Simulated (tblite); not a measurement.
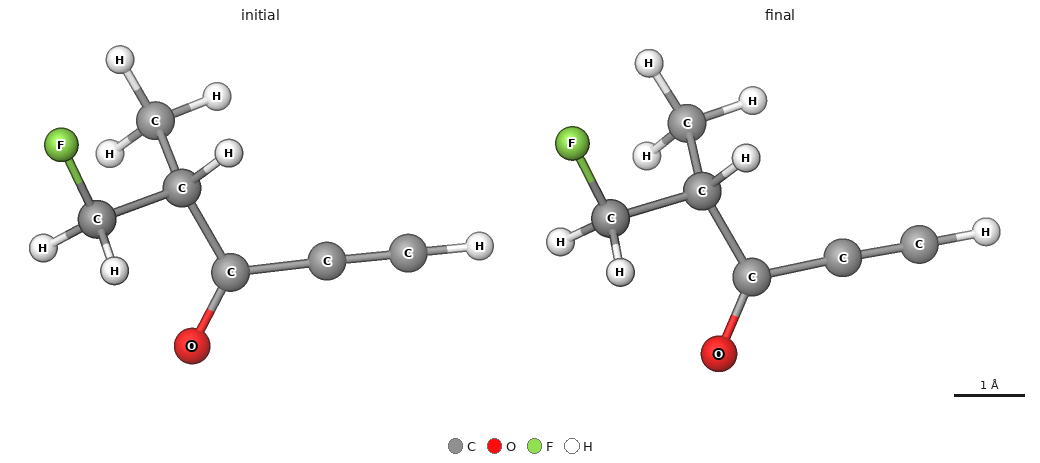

The structure of C₆H₇FO before (left) and after (right) a relaxation, at one scale.

The picture is a ball-and-stick view, seen at a tilt.

These are results of GFN2-xTB geometry optimisation, gas phase in tblite, not measurements. 

Summarise the run.

An H atom moves most after the best rigid fit: 0.44 Å. By element the largest moves are H 0.44 Å, O 0.42 Å, C 0.27 Å, F 0.15 Å. Near-neighbour distances that change, for instance: C–O 1.221 → 1.206 Å, C–H 1.101 → 1.087 Å, C–C 1.514 → 1.527 Å, C–H 1.063 → 1.051 Å. Among the angles between lasting bonds that change: C–C–C 116.4° → 113.1°, C–C–O 119.6° → 122.9°. Over 90 geometry steps the energy falls by 1.45 kcal/mol.

Timing: the GFN2-xTB geometry optimisation behind this (15 atoms in its input) took 0.75 s of wall time on one thread of Arm Neoverse N1, with a peak memory of 0.18 GiB. The host was shared with other jobs.
